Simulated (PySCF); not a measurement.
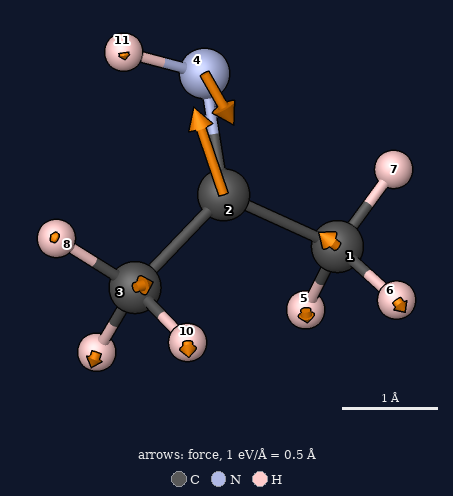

Starting geometry of C3H7N with the computed forces as orange arrows. Style: ball-and-stick. Shown at a tilt.

The start comes from MMFF94s.

Method: PBE0-D3(BJ)/def2-SVP geometry optimisation, gas phase in PySCF. 

Question: Is this structure relaxed? If not, where do the atoms go?

Answer: It isn't relaxed: the largest force vector, on a C atom, is 2.00 eV/Å. The final displacements follow the starting forces only in part (cosine between the two patterns 0.38). An H atom moves most after the best rigid fit: 0.046 Å. By element the largest moves are H 0.046 Å, C 0.035 Å, N 0.032 Å. Some distances before and after: C–N 1.293 → 1.272 Å. Bond angles that change, for instance: C–C–N 122.0° → 125.2°, H–C–H 109.2° → 106.8°, C–C–C 118.2° → 115.8°. The energy falls by 1.18 kcal/mol in 8 geometry steps.

Time and hardware: the PBE0-D3(BJ)/def2-SVP geometry optimisation behind this (11 atoms in its input) took 20 s of wall time on one thread of Arm Neoverse V1, with a peak memory of 0.38 GiB. The host was shared with other jobs.
